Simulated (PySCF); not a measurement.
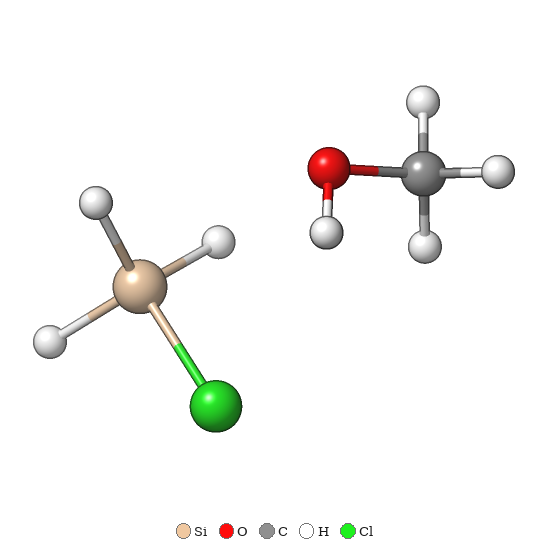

Rendered structure (ball-and-stick style).

Computed geometry: PBE0-D4/def2-TZVP optimisation. No frequency run is at hand to confirm it as a minimum.

Describe the molecule.

Formula CH7ClOSi. Judged by distances it falls into 2 fragments: ClH3Si, CH4O. This geometry has C1 symmetry. Coordination: 1 Si tetrahedral; 1 O bent; 1 C tetrahedral.

A run of the PBE0-D4/def2-TZVP calculation behind this (11 atoms in its input) took 17 min of wall time on 4 threads of Arm Neoverse V1. The host was shared with other jobs.
